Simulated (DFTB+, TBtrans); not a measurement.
# Biphenyldithiol between two carbon chains: one junction, five ways to compute it

The conductance of biphenyldithiol between two carbon chains at zero bias, for electrons of each energy, on one geometry, by PBE and DZP basis (SIESTA); PBE and SZ basis (SIESTA); DFTB with the mio parameters (DFTB+); GFN1-xTB (DFTB+); GFN2-xTB (DFTB+). SZ, SZP and DZP are atomic-orbital bases of growing size. Both spins are treated alike.

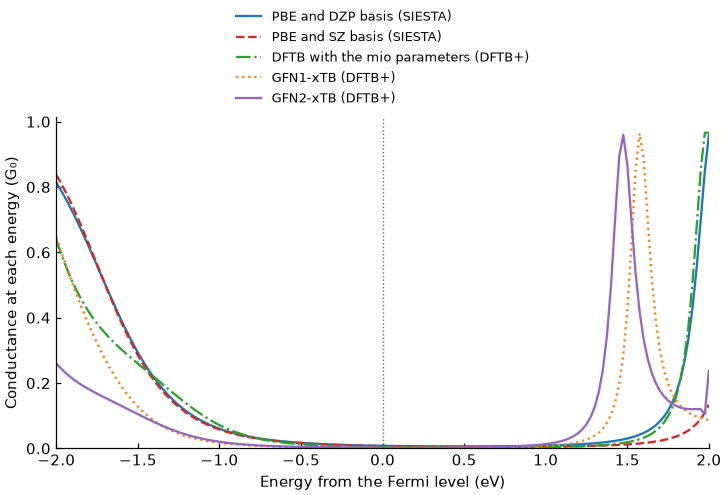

| run | conductance at the Fermi level (G₀ = 2e²/h) |
| --- | --- |
| PBE and DZP basis (SIESTA) | 0.00793 |
| PBE and SZ basis (SIESTA) | 0.00689 |
| DFTB with the mio parameters (DFTB+) | 0.00400 |
| GFN1-xTB (DFTB+) | 0.00202 |
| GFN2-xTB (DFTB+) | 0.00233 |

At the Fermi level the largest conductance, 0.00793 G₀ (PBE and DZP basis (SIESTA)), is 3.9 times the smallest, 0.00202 G₀ (GFN1-xTB (DFTB+)). The largest difference from the first one anywhere in the window is 0.93 G₀. Peaks and dips narrower than the step between energies can be missed or misdrawn.

Measured cost of this study's runs, whether or not they are used above (H4C14S, 38 atoms, k-mesh 1×1×2, transverse mesh 1×1), on shared hosts:

| program | run | level | basis | hardware | wall time |
| --- | --- | --- | --- | --- | --- |
| TBtrans | transmission | PBE | DZP | 2 MPI ranks of AMD EPYC 9R14 (Zen 4) | 4 s |
| TBtrans | transmission | PBE | SZ | 2 MPI ranks of AMD EPYC 9R14 (Zen 4) | 0.96 s |
| DFTB+ | – | – | – | 2 threads of AMD EPYC 9R14 (Zen 4) | 6.6 s |
| DFTB+ | whole script | GFN1-xTB | – | 2 threads of AMD EPYC 9R14 (Zen 4) | 0.52 s |
| DFTB+ | whole script | GFN2-xTB | – | 2 threads of AMD EPYC 9R14 (Zen 4) | 0.51 s |

Each time is that of one step. Some steps read the files of earlier runs, which need not all be listed here.
